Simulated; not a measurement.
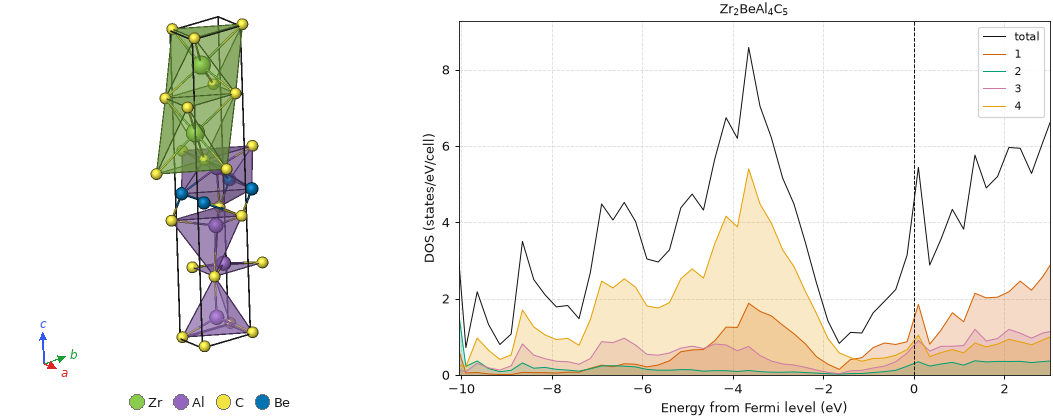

Density of states, beside the structure. Energies are counted from the Fermi level. The partial curves are projected on Löwdin-orthogonalised atomic shells.

Structure: Zr₂BeAl₄C₅ (defect cell), 12 atoms in the cell, cell charge −1 e; a = 3.37 Å, b = 3.34 Å, c = 14.06 Å, α = 81.27°, β = 96.31°, γ = 121.22°.

Method: DFT with PBE, PAW plane waves, spin-polarised, 6×6×2 k mesh, 420 eV cutoff.

> The numbered curves are projections. Which is which? The candidates: Al 3p, C 2p, C 2s, Zr 4d.

1 is Zr 4d; 2 is C 2s; 3 is Al 3p; 4 is C 2p.

> Metal or insulator, and how many states lie at the Fermi level?

It is a metal. The density of states at the Fermi level is about 4.3 per eV and cell (mean within 0.25 eV), or 0.36 per atom.

The atoms aren't at rest in this cell (largest force 6.1 eV/Å), so the relaxed material can differ. The run started without moments. The cell carries a charge of -1 e on a uniform background.

Run time: the run behind this (12 atoms in its input) took 27 s on 2 threads (processor not recorded). The command was `dft run input.yaml --threads 2 --pin off --max-ram 5120MiB --backend cpu --events-out ev --progress --plain --runs-dir out`. The program was a development build.
